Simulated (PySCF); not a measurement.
## C2H5GaO: geometry relaxation

C2H5GaO, SMILES C=C[O][GaH2], computed with PBE0-D3(BJ)/def2-SVP geometry optimisation, gas phase (PySCF 2.14.0).

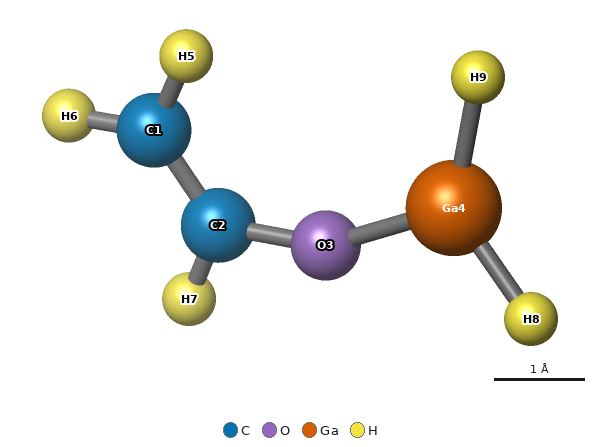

Fig. 1: The structure as given in the input (ball-and-stick view, seen at a tilt; atoms are numbered from 1 in the order of the input). Sticks mark near contacts.

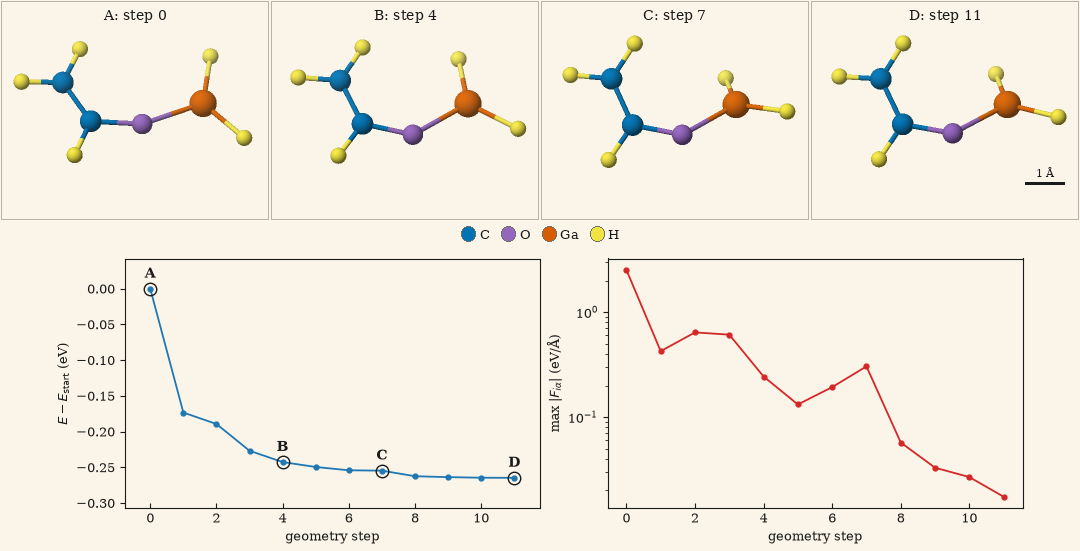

Fig. 2: Frames of the relaxation (ball-and-stick view, seen at a tilt) above the curves, on which the letters mark them (steps are counted from 0).

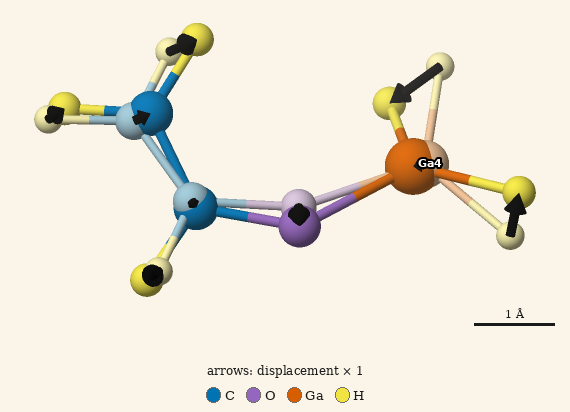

Fig. 3: Start (faint) and end (solid) with the displacements as black arrows, at true length (ball-and-stick view, seen at a tilt). The two geometries are laid on each other by the best rigid fit. The largest move after the best rigid fit is that of H9, 0.84 Å. Largest moves by element: H 0.84 Å, O 0.39 Å, C 0.23 Å, Ga 0.15 Å. Among the contacts that change: O3–Ga4 1.758 → 1.805 Å, C1–C2 1.294 → 1.338 Å, Ga4–H8 1.519 → 1.555 Å, C2–H7 1.083 → 1.099 Å. Among the angles that change: C2–O3–Ga4 155.4° → 127.7°, O3–Ga4–H9 122.6° → 116.4°, H8–Ga4–H9 128.2° → 132.1°. The energy falls by 0.265 eV in 11 geometry steps. Largest force component: 2.5 eV/Å at the start, 0.017 eV/Å at the end. (Atoms are counted from 1 in the order of the input.)

The input that produced these results follows, with the program's output.

## Input file
```
{"job": {"xc": "PBE0", "basis": "def2-SVP", "d3": "d3bj", "grid": 1, "shake": 0.01, "kind": "geom"}, "charge": 0, "multiplicity": 1}
C     -1.572470    -0.461420     0.472910
C     -0.514200    -0.982960    -0.057680
O      0.651940    -0.336170    -0.236510
Ga     1.719990     1.060280    -0.243070
H     -1.595420     0.587460     0.780610
H     -2.501180    -0.998310     0.582980
H     -0.473350    -2.013250    -0.388930
H      3.138330     0.605480    -0.542930
H      1.204180     2.521720     0.026120
```

The first line tells a small driver script what to run in PySCF; the rest is the geometry in Å.

Launch command:
```bash
OMP_NUM_THREADS=1 python <driver script> task.json out
```

## Output
```
step   0  E = -2078.47819974  max force = 0.049263
step   1  E = -2078.48456593  max force = 0.008264
step   2  E = -2078.48515397  max force = 0.012472
step   3  E = -2078.48653067  max force = 0.011878
step   4  E = -2078.48711179  max force = 0.004737
step   5  E = -2078.48736540  max force = 0.002566
step   6  E = -2078.48753474  max force = 0.003752
step   7  E = -2078.48755363  max force = 0.005917
step   8  E = -2078.48784082  max force = 0.001112
step   9  E = -2078.48788682  max force = 0.000640
step  10  E = -2078.48791724  max force = 0.000522
step  11  E = -2078.48792282  max force = 0.000338
optimisation converged
```

## Trajectory as extended XYZ (Å, eV, eV/Å), 11 of the 12 frames kept, from step=0 to step=11
```
9
Properties=species:S:1:pos:R:3:forces:R:3 step=0 energy=-56558.27263
C    -1.5725   -0.4614    0.4729   -2.2600   1.5397   1.0443
C    -0.5142   -0.9830   -0.0577    2.5332  -0.0312  -0.8435
O     0.6519   -0.3362   -0.2365   -0.3434  -1.0598  -0.1300
Ga    1.7200    1.0603   -0.2431   -0.2492   0.8175   0.1727
H    -1.5954    0.5875    0.7806    0.0879   0.0292   0.0560
H    -2.5012   -0.9983    0.5830   -0.3008  -0.4345   0.0376
H    -0.4733   -2.0133   -0.3889    0.0078  -0.5210  -0.1893
H     3.1383    0.6055   -0.5429    0.6199  -0.1621  -0.1355
H     1.2042    2.5217    0.0261   -0.0954  -0.1778  -0.0123
9
Properties=species:S:1:pos:R:3:forces:R:3 step=1 energy=-56558.44586
C    -1.5595   -0.4041    0.4804    0.0211   0.1974  -0.0916
C    -0.4878   -0.9826   -0.0709   -0.1817  -0.0233   0.0753
O     0.7117   -0.4478   -0.2746    0.4250  -0.1156  -0.0904
Ga    1.7123    1.0396   -0.2387   -0.1410   0.1277   0.0523
H    -1.5412    0.6399    0.7997    0.0126   0.0663   0.0704
H    -2.4968   -0.9480    0.5840   -0.0145  -0.1179   0.0116
H    -0.5259   -2.0307   -0.3985   -0.0684  -0.0337  -0.0148
H     3.2009    0.6880   -0.5323   -0.0292  -0.0070  -0.0008
H     1.0443    2.4286    0.0442   -0.0238  -0.0939  -0.0120
9
Properties=species:S:1:pos:R:3:forces:R:3 step=2 energy=-56558.46186
C    -1.5044   -0.3628    0.4640   -0.3128  -0.2194   0.0090
C    -0.4787   -1.0203   -0.0878   -0.1264   0.6413   0.2100
O     0.7336   -0.5043   -0.2854    0.5086  -0.5310  -0.2213
Ga    1.6718    1.0190   -0.2241   -0.0993   0.1287   0.0138
H    -1.4308    0.6768    0.7981    0.0719  -0.0448  -0.0300
H    -2.4632   -0.8673    0.5896   -0.0345  -0.0105   0.0143
H    -0.5723   -2.0669   -0.4130    0.0332   0.0628  -0.0060
H     3.1791    0.7469   -0.4965   -0.0117  -0.0208   0.0051
H     0.9229    2.3618    0.0486   -0.0290  -0.0064   0.0051
9
Properties=species:S:1:pos:R:3:forces:R:3 step=3 energy=-56558.49932
C    -1.4627   -0.3099    0.4490    0.0179  -0.1467   0.2423
C    -0.4525   -1.0048   -0.0913   -0.0753   0.2560  -0.0975
O     0.8101   -0.5993   -0.2980   -0.2036  -0.6108   0.0232
Ga    1.6424    0.9770   -0.2182    0.0899   0.2855  -0.0238
H    -1.3485    0.7064    0.8495   -0.0246  -0.1445  -0.1375
H    -2.4289   -0.8124    0.5700    0.0936   0.1671  -0.0465
H    -0.6318   -2.0345   -0.4365    0.1136   0.0522   0.0008
H     3.1709    0.8299   -0.4437    0.0369  -0.0271   0.0102
H     0.7591    2.2304    0.0126   -0.0484   0.1684   0.0288
9
Properties=species:S:1:pos:R:3:forces:R:3 step=4 energy=-56558.51514
C    -1.4377   -0.3074    0.4636    0.0865  -0.1184   0.1029
C    -0.4493   -1.0098   -0.1039   -0.0655   0.0806  -0.0719
O     0.8222   -0.6332   -0.3048   -0.1153  -0.2436   0.0383
Ga    1.6137    0.9774   -0.2207    0.0333   0.1458   0.0105
H    -1.2831    0.6980    0.8667   -0.0584  -0.0107  -0.0305
H    -2.4217   -0.7698    0.5709    0.0296   0.0875  -0.0176
H    -0.6439   -2.0284   -0.4685    0.0395   0.0043  -0.0145
H     3.1502    0.8252   -0.3903    0.0258   0.0260  -0.0014
H     0.7077    2.2309   -0.0197    0.0244   0.0285  -0.0157
9
Properties=species:S:1:pos:R:3:forces:R:3 step=6 energy=-56558.52665
C    -1.4070   -0.3239    0.5162    0.0239   0.0428  -0.0441
C    -0.4586   -1.0055   -0.1352    0.0513  -0.0882  -0.0270
O     0.8307   -0.6745   -0.2931    0.0369   0.1929   0.0644
Ga    1.5969    0.9682   -0.2237   -0.0285  -0.1136  -0.0210
H    -1.2055    0.6369    0.9959   -0.0006   0.0315   0.0511
H    -2.4231   -0.7146    0.5630   -0.0251  -0.0345   0.0137
H    -0.6895   -1.9768   -0.5941   -0.0426   0.0015  -0.0254
H     3.1486    0.8523   -0.2272   -0.0094  -0.0058   0.0011
H     0.6656    2.2208   -0.2082   -0.0059  -0.0268  -0.0128
9
Properties=species:S:1:pos:R:3:forces:R:3 step=7 energy=-56558.52716
C    -1.3685   -0.3582    0.5909   -0.0552   0.1855  -0.0025
C    -0.4683   -0.9677   -0.1873    0.0895  -0.2026  -0.0210
O     0.8481   -0.7163   -0.2356   -0.0292   0.3043   0.0143
Ga    1.5745    0.9496   -0.2409    0.0645  -0.1508   0.0193
H    -1.0820    0.4506    1.2721   -0.0034  -0.0313   0.0119
H    -2.4232   -0.6356    0.5524    0.0359  -0.0580  -0.0099
H    -0.7647   -1.7999   -0.8419   -0.0420   0.0155  -0.0058
H     3.0909    0.9156    0.1098    0.0044  -0.0206  -0.0135
H     0.6513    2.1447   -0.6261   -0.0643  -0.0419   0.0073
9
Properties=species:S:1:pos:R:3:forces:R:3 step=8 energy=-56558.53497
C    -1.3888   -0.3360    0.5504   -0.0181   0.0437   0.0169
C    -0.4637   -0.9901   -0.1606    0.0298  -0.0193  -0.0239
O     0.8383   -0.6875   -0.2607   -0.0128   0.0572   0.0272
Ga    1.5901    0.9579   -0.2342    0.0281  -0.0314   0.0055
H    -1.1421    0.5528    1.1401   -0.0147  -0.0156   0.0056
H    -2.4238   -0.6816    0.5569    0.0210  -0.0142  -0.0022
H    -0.7319   -1.8965   -0.7220    0.0015   0.0137  -0.0086
H     3.1346    0.8791   -0.0606   -0.0057  -0.0214  -0.0098
H     0.6454    2.1848   -0.4159   -0.0291  -0.0126  -0.0106
9
Properties=species:S:1:pos:R:3:forces:R:3 step=9 energy=-56558.53623
C    -1.3903   -0.3388    0.5573   -0.0093   0.0233   0.0177
C    -0.4644   -0.9822   -0.1628    0.0102  -0.0116  -0.0182
O     0.8396   -0.6852   -0.2468   -0.0152   0.0220   0.0245
Ga    1.5939    0.9570   -0.2345    0.0329   0.0021  -0.0075
H    -1.1428    0.5320    1.1727   -0.0084  -0.0091  -0.0004
H    -2.4259   -0.6818    0.5508    0.0133  -0.0072  -0.0045
H    -0.7355   -1.8731   -0.7471    0.0024   0.0071  -0.0065
H     3.1352    0.8789   -0.0364   -0.0042  -0.0161  -0.0045
H     0.6483    2.1762   -0.4596   -0.0218  -0.0105  -0.0006
9
Properties=species:S:1:pos:R:3:forces:R:3 step=10 energy=-56558.53705
C    -1.3957   -0.3420    0.5650    0.0004  -0.0058   0.0068
C    -0.4652   -0.9714   -0.1620   -0.0111   0.0040  -0.0125
O     0.8403   -0.6790   -0.2250   -0.0015  -0.0144   0.0194
Ga    1.6034    0.9568   -0.2389    0.0157   0.0268  -0.0016
H    -1.1542    0.5091    1.2090    0.0067   0.0004  -0.0062
H    -2.4306   -0.6854    0.5387   -0.0033  -0.0001  -0.0018
H    -0.7356   -1.8448   -0.7725   -0.0014  -0.0009  -0.0019
H     3.1410    0.8731   -0.0190   -0.0010  -0.0054  -0.0054
H     0.6546    2.1664   -0.5018   -0.0046  -0.0047   0.0033
9
Properties=species:S:1:pos:R:3:forces:R:3 step=11 energy=-56558.53721
C    -1.3982   -0.3415    0.5642    0.0073  -0.0096   0.0004
C    -0.4650   -0.9703   -0.1598   -0.0118   0.0040  -0.0062
O     0.8408   -0.6778   -0.2168   -0.0007  -0.0148   0.0139
Ga    1.6055    0.9573   -0.2364    0.0067   0.0150  -0.0174
H    -1.1573    0.5094    1.2085   -0.0003   0.0033   0.0001
H    -2.4330   -0.6851    0.5343   -0.0023   0.0040  -0.0008
H    -0.7331   -1.8431   -0.7722    0.0007  -0.0013  -0.0013
H     3.1444    0.8692   -0.0293   -0.0002   0.0002   0.0026
H     0.6540    2.1648   -0.4991    0.0006  -0.0008   0.0087
```

## Key numbers

- outcome: converged
- total energy: −2078.487923 hartree
- dipole moment: 1.28 D
- point group: C1
- hardware: 1 CPU thread, shared host
- wall time: 45 s
- peak memory: 0.42 GiB

Hardware: one thread of Arm Neoverse V1. The machine was shared with other jobs.
